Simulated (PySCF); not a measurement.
**C6H7N3S (SMILES C=Cc1cc(SC)nnn1): density, localisation and related maps**

```xyz
17

C    -3.6821    0.3005   -0.4941
C    -2.6136   -0.4995   -0.4148
C    -1.2722   -0.0199   -0.0732
C    -0.1852   -0.8754    0.0050
C     1.0292   -0.2723    0.3467
S     2.4745   -1.2381    0.4837
C     3.6902    0.0144    0.9292
N     1.1068    1.0404    0.5730
N     0.0333    1.7933    0.4757
N    -1.1230    1.3031    0.1672
H    -3.5810    1.3714   -0.2999
H    -4.6665   -0.0962   -0.7515
H    -2.7031   -1.5735   -0.6063
H    -0.2723   -1.9475   -0.1867
H     3.7472    0.7897    0.1551
H     4.6469   -0.5189    1.0073
H     3.4342    0.4803    1.8891
```

Geometry: PBE0-D3(BJ)/def2-SVP.

Computed with PBE0/pcSseg-1, SCF density, gas phase, non-relativistic (PySCF).

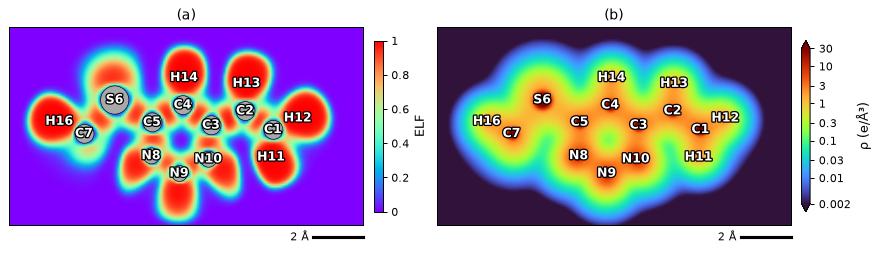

Figure 1. (a) electron localisation function; (b) total electron density on the plane of atoms S6, C5 and N8. Grey discs cover the atomic cores in the ELF map.

Read the bonding off the picture.

- The section cuts through C, S, N and H sites.
- N–N (1.29 Å): ρ at the midpoint is about 2.8 e/Å³; the ELF peaks at about 0.90 between the atoms (localised, covalent bonding).
- C–N (1.33 Å): the density is about 2.5 e/Å³ at the midpoint; the ELF peaks at about 0.90 between the atoms, as expected for localised, covalent bonding.
- C–C (1.34 Å): ρ at the midpoint is about 2.3 e/Å³; the ELF peaks at about 0.95 between the atoms: a multiple bond.
- C–S (1.74 Å): the density is about 1.4 e/Å³ at the midpoint; the ELF peaks at about 0.95 between the atoms: a shared electron pair.
- C–H (1.09 Å): the density is about 2 e/Å³ at the midpoint; the ELF climbs to about 1 towards the hydrogen, as it does in any bond to H; a covalent bond by its length.
- The ELF also peaks beside N9, N10, N8 and S6, away from the bonds: lone-pair regions.

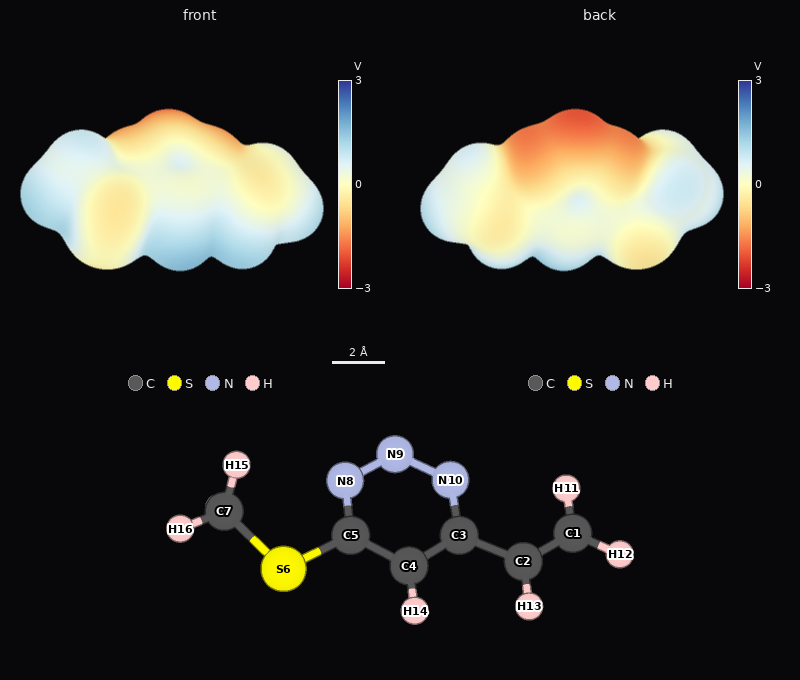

Figure 2. The electrostatic potential painted on the density surface at 0.002 e/bohr³, seen from the front and from behind; red is negative and blue positive. The bare structure is drawn below in the same view.

Describe the electrostatic potential map.

The most negative region (about −2.0 V, or −46 kcal/mol for a unit charge) lies over N9, the most positive (about +1.5 V, or +35 kcal/mol for a unit charge) over H14. N9 is a likely acceptor of a hydrogen bond.

How polar is the molecule by this calculation?

Its dipole moment is 3.41 D.

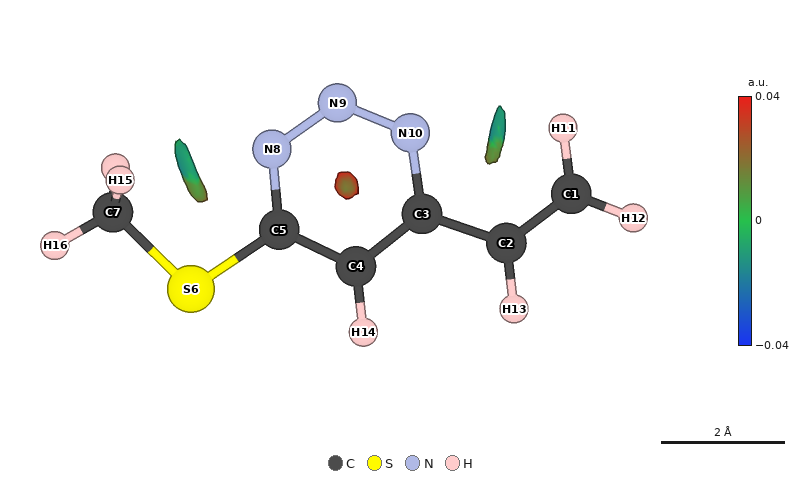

Figure 3. Non-covalent interaction (NCI) plot: the surface where the reduced density gradient is 0.6, for densities under 0.05 a.u., coloured by sign(λ₂)ρ; seen across its widest extent.

What holds or crowds the atoms apart from the covalent bonds?

- Between H11 and C1 on one side and N10 and C3 on the other: a weak contact, attractive (blue-green) on one side and crowded (olive to red) on the other
- Between N8 and C5 on one side and C7 and S6 on the other: a weak contact, attractive (blue-green) on one side and crowded (olive to red) on the other
- Inside the ring or cage of C3, C4, C5, N8, N9 and N10: steric crowding (red)

Timing: the PBE0/pcSseg-1 NMR shielding run behind this (17 atoms in its input) took 75 s of wall time on one thread of Arm Neoverse N1, with a peak memory of 1.1 GiB. The host was shared with other jobs, which can slow a run.
